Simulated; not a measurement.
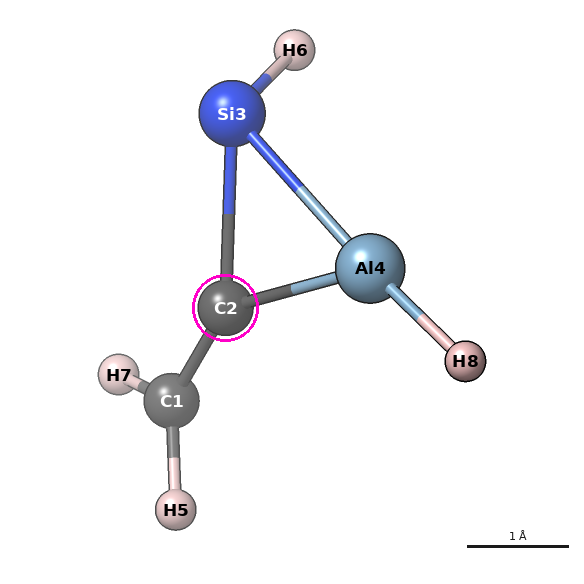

Orthographic view. Distant atoms are faded towards the background colour. Charge −1, singlet. The geometry was computed by an optimisation with PBE-D4/def2-SVPD. No frequency run is at hand to confirm it as a minimum.

> Name the neighbours of the circled atom.

The circled atom is C2; it is bonded to C1, Si3, Al4.

> Which atom is farthest from the viewer?

H7, 1.7 Å behind the mean position.

> Which two atoms are farthest apart in space?

H7 and H8, 5.28 Å.

> Which atom is nearest the viewer?

H8, 2.3 Å in front of the mean position.

The run behind this (8 atoms in its input) took 29 s of wall time on 2 threads of Arm Neoverse V2. The host was shared, and the program was a development build.
